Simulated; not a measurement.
# Structure of SnO

SnO, hexagonal, space group P6₃cm (No. 185), with a = 6.988 Å and c = 5.381 Å. The picture shows the structure after relaxing cell and atoms with PBEsol.

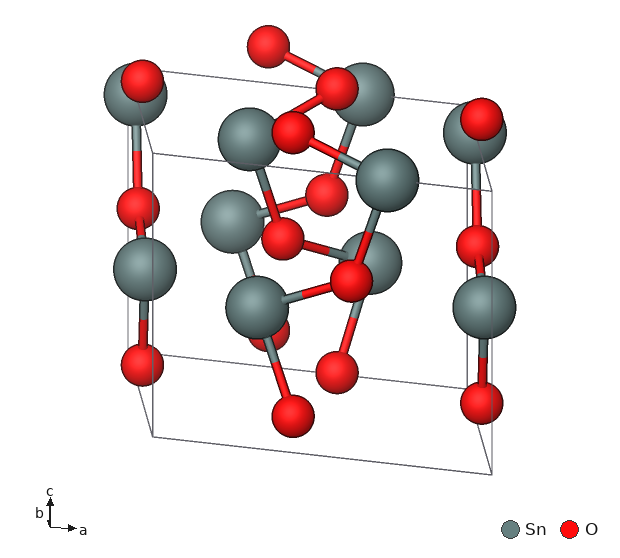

The frame is the conventional cell. Atoms beyond the cell are drawn where they complete the neighbours of those inside.

## Exercises

1. How many O atoms surround each Sn, and how far away?
2. And seen from O: to which atoms is it bound?
3. Which formula do these two numbers give?

## Answers

1. Two O, 2.07–2.12 Å away.
2. To two Sn.
3. Each Sn has 2 bonds to O and each O has 2 to Sn, so there is 2/2 = 1 O for each Sn: SnO.

This arrangement was built for the calculation; it isn't taken from a measured crystal.

Run time: 2.1 min on 4 threads of Arm Neoverse V2, shared host (cell relaxation, PBEsol, SnO, 12 atoms, k-mesh 6×6×6, cutoff 420 eV).
